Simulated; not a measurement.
# Run report: SiNH2F2 (charge −1), geometry relaxation

The run: geometry relaxation of SiNH2F2, charge −1. Method and program: B3LYP/def2-SVP, RKS.

The geometry comes from this level: PBE0-D4/def2-TZVP. Figures and captions count atoms from 1; the log counts them from 0 in places.

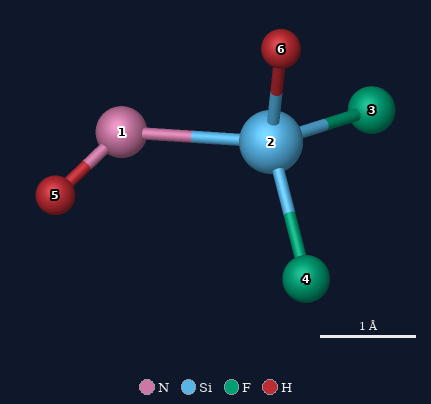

**Figure 1.** The input geometry (ball-and-stick view, seen at a tilt; atoms are numbered from 1 in the order of the input).

Results in brief

```csv
quantity,value
outcome,converged
total energy,−545.004142 hartree
basis functions,70
largest force,0.002 eV/Å
SCF solution under orbital rotations,stable
hardware,"1 thread of Arm Neoverse V2, 24 GiB of memory available, shared host"
wall time,29 s
peak memory,0.14 GiB
```

Input file
```yaml
basis:
  gaussian:
    orbitals: def2-SVP
crystal:
  periodic: [false, false, false]
  atoms:
    - {symbol: N, position_ang: [-0.025400, 1.001700, -0.903700]}
    - {symbol: Si, position_ang: [0.188000, -0.244900, 0.273000]}
    - {symbol: F, position_ang: [1.578700, -0.941400, -0.004700]}
    - {symbol: F, position_ang: [-0.908600, -1.390200, 0.207400]}
    - {symbol: H, position_ang: [-0.977800, 1.156700, -1.236500]}
    - {symbol: H, position_ang: [0.187200, 0.354100, 1.618300]}
relax: {}
hamiltonian:
  xc: {name: B3LYP}
total_charge: -1
```

Command:
```bash
dft run input.yaml --threads 1 --pin off --max-ram 3480MiB --events-out events.jsonl --progress --plain --runs-dir runs
```

Output
```
The last accepted step is kept in runs//last_step.txt (removed where the run ends without a failure and the disk answers)
Functional definition: B3LYP
  name "B3LYP"
  parameter a0 = 0.2
  parameter ax = 0.72
  parameter ac = 0.81
  exchange = (1 - a0 - ax)*slater_x + ax*b88_x + a0*exact_x
  correlation = (1 - ac)*vwn_rpa_c + ac*lyp_c
709 factors; integrals over basis functions are off by at most 4.6e-4 eV
mean field evaluation 1: about -14822.9788 eV, gradient 5.4e1 eV
mean field evaluation 2: about -14765.4669 eV, gradient 1.4e2 eV
mean field evaluation 4: about -14829.5348 eV, gradient 6.8e0 eV
mean field evaluation 8: about -14829.6086 eV, gradient 2.3e-1 eV
mean field evaluation 16: about -14829.6087 eV, gradient 2.7e-5 eV
mean field -14829.60873912 eV, -544.9780692929 hartree, gradient 2.7e-5 eV, S^2 0.000000; 0 other end points of the search recorded, 0 dependent functions left out
the calculation of the forces begins
reference -14829.60893896 eV, -544.9780766370 hartree; 21, 21 occupied and 49, 49 virtual orbitals, 709 factors
relax step   1: F+E_penalty+E_count = -14829.60873912 eV  Δ(F+E_penalty+E_count) = +0.000e0 eV  max|allowed force component| = 6.395e0 eV/Å  Δτ_max = 0.0000 Å  (26 SCF iters, accepted)
these checks for a lower state are left out or cut short: starts, cluster_reference, orbital_swaps, neighbouring_geometries, increment
709 factors; integrals over basis functions are off by at most 5.7e-4 eV
mean field -14830.16406301 eV, -544.9984770695 hartree, gradient 1.2e-5 eV, S^2 0.000000; 0 other end points of the search recorded, 0 dependent functions left out
[... from here on the field's lines of each further geometry are left out, up to the last ...]
relax step   2: F+E_penalty+E_count = -14830.16406301 eV  Δ(F+E_penalty+E_count) = -5.553e-1 eV  max|allowed force component| = 3.314e0 eV/Å  Δτ_max = 0.1452 Å  (29 SCF iters, accepted)
relax step   3: F+E_penalty+E_count = -14830.28866616 eV  Δ(F+E_penalty+E_count) = -1.246e-1 eV  max|allowed force component| = 5.050e-1 eV/Å  Δτ_max = 0.0560 Å  (27 SCF iters, accepted)
relax step   4: F+E_penalty+E_count = -14830.29741911 eV  Δ(F+E_penalty+E_count) = -8.753e-3 eV  max|allowed force component| = 8.231e-2 eV/Å  Δτ_max = 0.0191 Å  (25 SCF iters, accepted)
relax step   5: F+E_penalty+E_count = -14830.30094442 eV  Δ(F+E_penalty+E_count) = -3.525e-3 eV  max|allowed force component| = 9.246e-2 eV/Å  Δτ_max = 0.0309 Å  (24 SCF iters, accepted)
relax step   6: F+E_penalty+E_count = -14830.30470776 eV  Δ(F+E_penalty+E_count) = -3.763e-3 eV  max|allowed force component| = 2.788e-1 eV/Å  Δτ_max = 0.0466 Å  (28 SCF iters, accepted)
relax step   7: F+E_penalty+E_count = -14830.30672159 eV  Δ(F+E_penalty+E_count) = -2.014e-3 eV  max|allowed force component| = 3.619e-1 eV/Å  Δτ_max = 0.0335 Å  (27 SCF iters, accepted)
relax step   8: F+E_penalty+E_count = -14830.31528876 eV  Δ(F+E_penalty+E_count) = -8.567e-3 eV  max|allowed force component| = 5.009e-2 eV/Å  Δτ_max = 0.1014 Å  (28 SCF iters, accepted)
relax step   9: F+E_penalty+E_count = -14830.22584741 eV  Δ(F+E_penalty+E_count) = +8.944e-2 eV  max|allowed force component| = 1.678e0 eV/Å  Δτ_max = 0.1978 Å  (29 SCF iters, rejected (line search))
relax step  10: F+E_penalty+E_count = -14830.31689769 eV  Δ(F+E_penalty+E_count) = -1.609e-3 eV  max|allowed force component| = 1.164e-1 eV/Å  Δτ_max = 0.0619 Å  (29 SCF iters, accepted)
relax step  11: F+E_penalty+E_count = -14830.31784282 eV  Δ(F+E_penalty+E_count) = -9.451e-4 eV  max|allowed force component| = 5.429e-2 eV/Å  Δτ_max = 0.0219 Å  (25 SCF iters, accepted)
relax step  12: F+E_penalty+E_count = -14830.31801310 eV  Δ(F+E_penalty+E_count) = -1.703e-4 eV  max|allowed force component| = 1.045e-2 eV/Å  Δτ_max = 0.0047 Å  (23 SCF iters, accepted)
the calculation of the forces begins
reference -14830.31821375 eV, -545.0041420046 hartree; 21, 21 occupied and 49, 49 virtual orbitals, 709 factors
relax step  13: F+E_penalty+E_count = -14830.31801734 eV  Δ(F+E_penalty+E_count) = -4.238e-6 eV  max|allowed force component| = 1.887e-3 eV/Å  Δτ_max = 0.0012 Å  (20 SCF iters, accepted)
709 factors; integrals over basis functions are off by at most 5.3e-4 eV
mean field evaluation 96: about -14830.2850 eV, gradient 4.3e0 eV
```

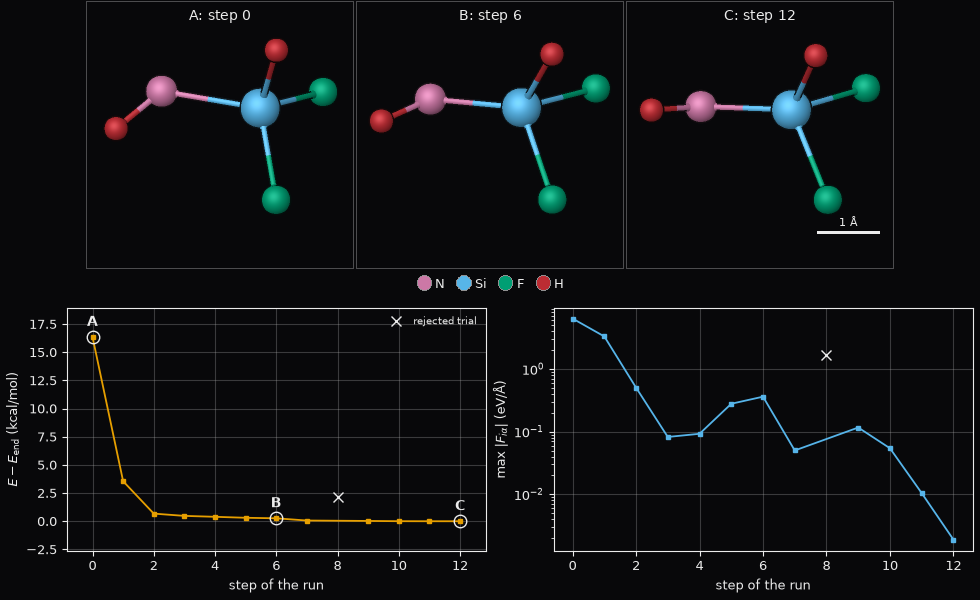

**Figure 2.** Frames of the relaxation (ball-and-stick view, seen at a tilt) above the curves, on which the letters mark them (the first geometry is step 0 here and step 1 in the log).

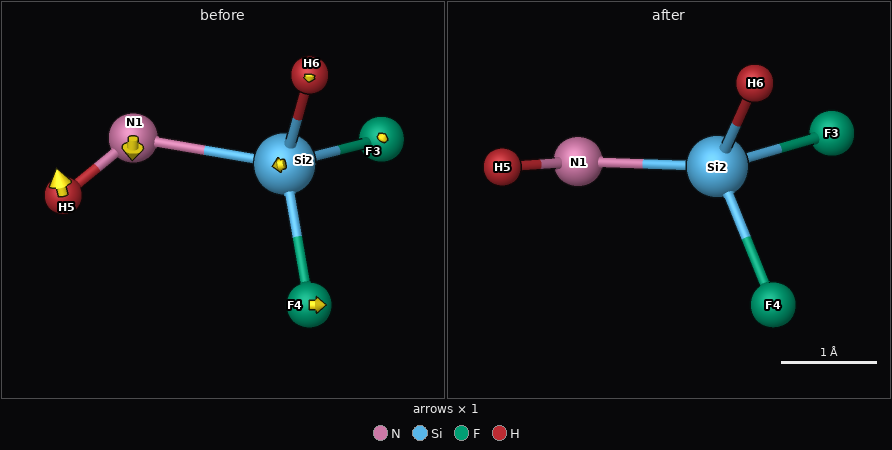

**Figure 3.** Before (left) and after (right) the relaxation, at one scale (ball-and-stick view, seen at a tilt). The yellow arrows give the displacements, at true length. After 12 geometry steps the energy has fallen by 16.4 kcal/mol. The largest force component goes from 6.4 to 0.0019 eV/Å. The line search rejected the trial step at point 8 (counted from 0) and went back. H5 moves most after the best rigid fit: 0.33 Å. Largest moves by element: H 0.33 Å, N 0.29 Å, F 0.19 Å, Si 0.15 Å. Distances before and after: N1–Si2 1.727 → 1.632 Å, Si2–F4 1.587 → 1.674 Å, Si2–F3 1.580 → 1.658 Å, Si2–H6 1.473 → 1.524 Å. Among the angles that change: N1–Si2–H6 109.2° → 123.6°, F4–Si2–H6 109.3° → 98.2°, F3–Si2–H6 109.9° → 101.4°. (Atoms are counted from 1 in the order of the input.)

```
mean field -14830.31801734 eV, -545.0041347865 hartree, gradient 3.2e-5 eV, S^2 0.000000; 1 other end points of the search recorded, 0 dependent functions left out
the calculation of the forces begins
reference -14830.31821375 eV, -545.0041420046 hartree; 21, 21 occupied and 49, 49 virtual orbitals, 709 factors
Total energy: -14830.31821375 eV, -545.0041420046 hartree
Atom 0 at    -0.081617     0.821519    -1.126250 Å, force    -0.000074     0.001066    -0.001887 eV/Å
Atom 1 at     0.136703    -0.170255     0.151256 Å, force     0.000590    -0.001789     0.001288 eV/Å
Atom 2 at     1.614930    -0.917460     0.081094 Å, force    -0.000044     0.000586     0.001198 eV/Å
Atom 3 at    -0.829204    -1.526500     0.321194 Å, force    -0.000641     0.000226    -0.000231 eV/Å
Atom 4 at    -0.904058     1.427486    -1.073843 Å, force    -0.000583     0.000164     0.000617 eV/Å
Atom 5 at     0.105346     0.301209     1.600349 Å, force     0.000752    -0.000253    -0.000985 eV/Å
Dipole moment:    -0.132916    -0.190337     0.341717 e Å
```

Trajectory as extended XYZ (Å, eV, eV/Å), 13 frames, from step=1 to step=13
```
6
Properties=species:S:1:pos:R:3:forces:R:3 step=1 energy=-14829.60874
N    -0.0254    1.0017   -0.9037    0.7404  -1.7463   1.6004
Si    0.1880   -0.2449    0.2730   -1.6035   6.3948  -3.7077
F     1.5787   -0.9414   -0.0047    2.2292  -1.5136   0.3381
F    -0.9086   -1.3902    0.2074   -1.4645  -2.3069   0.6032
H    -0.9778    1.1567   -1.2365   -0.2300  -0.1064   0.0612
H     0.1872    0.3541    1.6183    0.3285  -0.7217   1.1047
6
Properties=species:S:1:pos:R:3:forces:R:3 step=2 energy=-14830.16406
N    -0.0263    1.0072   -0.9750    0.2598  -1.0923   1.0363
Si    0.1631   -0.1707    0.2123   -0.6354   3.3137  -1.4447
F     1.5844   -0.9171    0.0540    1.1927  -0.8101   0.0160
F    -0.9162   -1.3798    0.2587   -0.8105  -1.2010   0.1913
H    -0.9934    1.1678   -1.2730   -0.0204  -0.0294   0.0963
H     0.2305    0.2285    1.6767    0.0137  -0.1809   0.1048
6
Properties=species:S:1:pos:R:3:forces:R:3 step=3 energy=-14830.28867
N    -0.0170    0.9828   -0.9945   -0.2875   0.2093  -0.3561
Si    0.1584   -0.1318    0.1723    0.1304   0.0662   0.5050
F     1.6083   -0.9221    0.0743    0.1207  -0.1417  -0.0674
F    -0.9245   -1.3899    0.2758   -0.1169  -0.2413  -0.0651
H    -0.9966    1.1810   -1.2313    0.1774   0.0573   0.0063
H     0.2135    0.2160    1.6572   -0.0241   0.0501  -0.0226
6
Properties=species:S:1:pos:R:3:forces:R:3 step=4 energy=-14830.29742
N    -0.0208    0.9784   -1.0030   -0.0823  -0.0638  -0.0060
Si    0.1593   -0.1310    0.1821    0.0327   0.0172   0.0142
F     1.6101   -0.9329    0.0688   -0.0578   0.0195   0.0174
F    -0.9188   -1.4078    0.2719    0.0431  -0.0106   0.0043
H    -0.9957    1.1975   -1.2289    0.0673   0.0538   0.0097
H     0.2079    0.2317    1.6629   -0.0030  -0.0162  -0.0396
6
Properties=species:S:1:pos:R:3:forces:R:3 step=5 energy=-14830.30094
N    -0.0255    0.9620   -1.0182    0.0467  -0.0925   0.0357
Si    0.1567   -0.1325    0.1801    0.0308  -0.0229  -0.0185
F     1.6064   -0.9351    0.0747   -0.0143   0.0452  -0.0070
F    -0.9051   -1.4219    0.2758   -0.0026  -0.0035   0.0164
H    -0.9921    1.2256   -1.2167   -0.0398   0.0714  -0.0044
H     0.2017    0.2379    1.6581   -0.0209   0.0023  -0.0222
6
Properties=species:S:1:pos:R:3:forces:R:3 step=6 energy=-14830.30471
N    -0.0358    0.9341   -1.0338    0.2788  -0.1308   0.0348
Si    0.1522   -0.1403    0.1779    0.0155  -0.0039  -0.0039
F     1.6080   -0.9295    0.0737   -0.0055   0.0323  -0.0056
F    -0.8927   -1.4414    0.2882   -0.0143  -0.0270   0.0203
H    -0.9787    1.2689   -1.2057   -0.2542   0.1269  -0.0174
H     0.1891    0.2441    1.6534   -0.0204   0.0024  -0.0282
6
Properties=species:S:1:pos:R:3:forces:R:3 step=7 energy=-14830.30672
N    -0.0437    0.9138   -1.0475    0.3619  -0.1563   0.0362
Si    0.1493   -0.1450    0.1760    0.0086   0.0051  -0.0066
F     1.6093   -0.9258    0.0742   -0.0082   0.0268  -0.0084
F    -0.8843   -1.4541    0.2946   -0.0148  -0.0367   0.0277
H    -0.9693    1.2988   -1.1938   -0.3223   0.1552  -0.0088
H     0.1807    0.2483    1.6503   -0.0252   0.0058  -0.0401
6
Properties=species:S:1:pos:R:3:forces:R:3 step=8 energy=-14830.31529
N    -0.0608    0.8584   -1.0939   -0.0045   0.0090  -0.0036
Si    0.1436   -0.1593    0.1643   -0.0456   0.0095   0.0053
F     1.6134   -0.9205    0.0774   -0.0026   0.0065  -0.0078
F    -0.8563   -1.4937    0.3148    0.0160   0.0008   0.0067
H    -0.9408    1.3785   -1.1379    0.0481  -0.0352   0.0494
H     0.1430    0.2725    1.6291   -0.0114   0.0093  -0.0501
6
Properties=species:S:1:pos:R:3:forces:R:3 step=9 energy=-14830.22585 accepted=F
N    -0.1008    0.7539   -1.1809   -1.6076   1.6785   0.2629
Si    0.1292   -0.1880    0.1365   -0.1181  -0.0996   0.2594
F     1.6241   -0.9011    0.0780   -0.0086  -0.1174   0.0548
F    -0.8093   -1.5660    0.3549    0.1596   0.1525  -0.0931
H    -0.8663    1.5155   -1.0163    1.5367  -1.6217  -0.3187
H     0.0653    0.3217    1.5816    0.0379   0.0078  -0.1653
6
Properties=species:S:1:pos:R:3:forces:R:3 step=10 energy=-14830.31690
N    -0.0748    0.8352   -1.1097    0.0940  -0.0652  -0.0365
Si    0.1405   -0.1696    0.1571   -0.0527   0.0703  -0.1164
F     1.6149   -0.9208    0.0800    0.0217  -0.0081   0.0056
F    -0.8366   -1.5175    0.3173   -0.0082  -0.0344   0.0179
H    -0.9164    1.4118   -1.0918   -0.0636   0.0406   0.0242
H     0.1145    0.2969    1.6009    0.0090  -0.0033   0.1052
6
Properties=species:S:1:pos:R:3:forces:R:3 step=11 energy=-14830.31784
N    -0.0786    0.8244   -1.1257   -0.0169   0.0156  -0.0187
Si    0.1353   -0.1685    0.1507    0.0462  -0.0543   0.0389
F     1.6139   -0.9156    0.0822   -0.0002  -0.0037  -0.0097
F    -0.8311   -1.5246    0.3224   -0.0061   0.0088  -0.0146
H    -0.9060    1.4236   -1.0765   -0.0089   0.0106  -0.0072
H     0.1087    0.2967    1.6007   -0.0141   0.0230   0.0113
6
Properties=species:S:1:pos:R:3:forces:R:3 step=12 energy=-14830.31801
N    -0.0814    0.8219   -1.1266    0.0029  -0.0060   0.0094
Si    0.1370   -0.1701    0.1512   -0.0050   0.0087  -0.0104
F     1.6150   -0.9175    0.0819    0.0034  -0.0015  -0.0024
F    -0.8298   -1.5256    0.3208   -0.0016  -0.0041   0.0001
H    -0.9048    1.4266   -1.0738    0.0008  -0.0006   0.0001
H     0.1060    0.3006    1.6002   -0.0005   0.0033   0.0032
6
Properties=species:S:1:pos:R:3:forces:R:3 step=13 energy=-14830.31802
N    -0.0816    0.8215   -1.1262   -0.0001   0.0011  -0.0019
Si    0.1367   -0.1703    0.1513    0.0006  -0.0018   0.0013
F     1.6149   -0.9175    0.0811    0.0000   0.0006   0.0012
F    -0.8292   -1.5265    0.3212   -0.0006   0.0002  -0.0002
H    -0.9041    1.4275   -1.0738   -0.0006   0.0002   0.0006
H     0.1053    0.3012    1.6003    0.0008  -0.0003  -0.0010
```

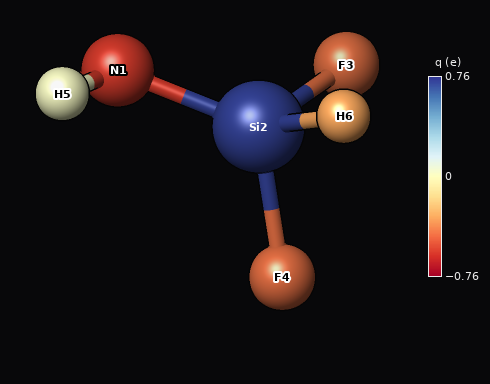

**Figure 4.** Mulliken charges, as the colour of each atom (ball-and-stick view, seen at a tilt; atoms are numbered from 1 in the order of the input). By element: N −0.57, Si +0.72, F −0.43 to −0.42 and H −0.31 to +0.02 e.
